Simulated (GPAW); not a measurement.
# Deformation density of ScAl

ScAl in the cubic space group Pm3̄m; a = 3.376 Å. The map shows the electron density less that of free, spherical, neutral atoms set at the same places, in a plane through a Sc atom and its nearest Al neighbour. It comes from a density by PBE in GPAW (a 450 eV cutoff and 7 × 7 × 7 k-points). The geometry is the one relaxed with PBE. Red marks more electrons than in the free atoms, blue fewer; grey discs hide the 0.65 Å about each nucleus in or near the plane.

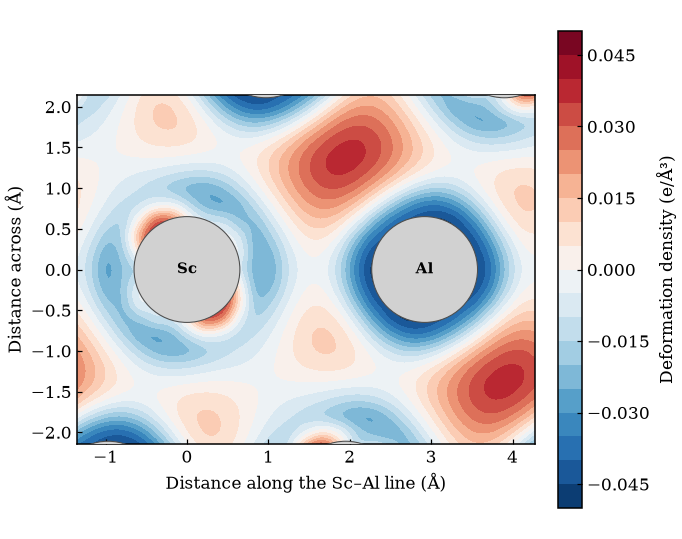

Between Sc and Al, 2.92 Å apart, no extra density gathers: it stays below that of the free atoms all along the line, with −0.001 e/Å³ halfway. Summed over the region nearest to each atom, the charges are Al −0.07 e and Sc +0.07 e (positive: electrons lost). In the whole cell, more than half an ångström from the nuclei, the deformation density runs from −0.050 to 0.059 e/Å³. Whether ScAl takes this structure at room conditions isn't tested here.

Unless a measurement is named, the values are calculated.

The run (GPAW, SCF and density, PBE, ScAl, 2 atoms, k-mesh 7×7×7, cutoff 450 eV) took 5 s on 4 MPI ranks of Arm Neoverse V1, shared host.
